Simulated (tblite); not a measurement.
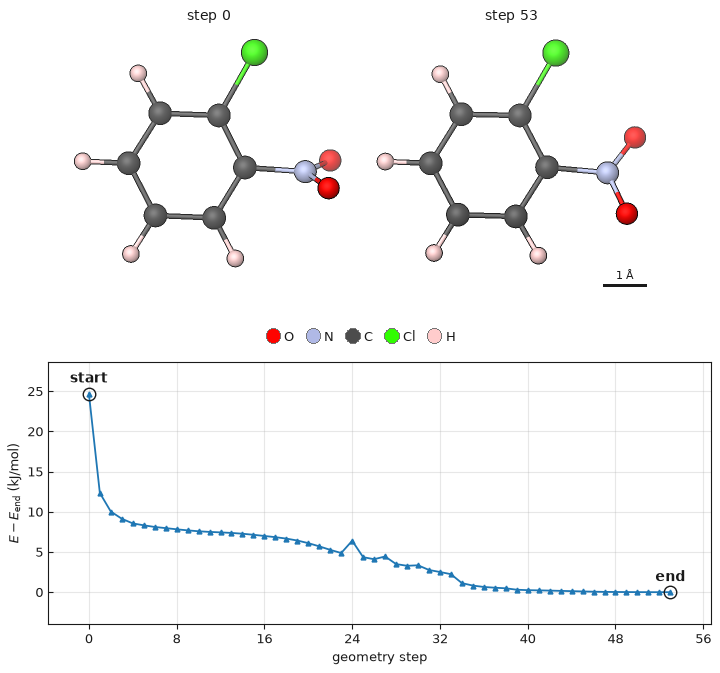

First and last geometry of a relaxation of C$_{6}$H$_{4}$ClNO$_{2}$, with the history of the run. The picture is a ball-and-stick view, seen face on.

Method: GFN2-xTB geometry optimisation, gas phase (tblite 0.8.0). 

Q: Read the history and describe the run.

A: It converged. An O atom moves most after the best rigid fit: 0.79 Å. Largest moves by element: O 0.79 Å, Cl 0.16 Å, H 0.15 Å, C 0.08 Å, N 0.03 Å. Some distances before and after: N–O 1.258 → 1.212 Å, N–O 1.235 → 1.208 Å, C–C 1.406 → 1.382 Å, C–C 1.384 → 1.397 Å. Bond angles that change, for instance: C–C–H 121.2° → 118.1°, N–C–C 120.5° → 122.8°, C–C–H 120.9° → 118.8°. Among other motions, torsion angles change about C–N by about 45°. After 53 geometry steps the energy has fallen by 24.7 kJ/mol.
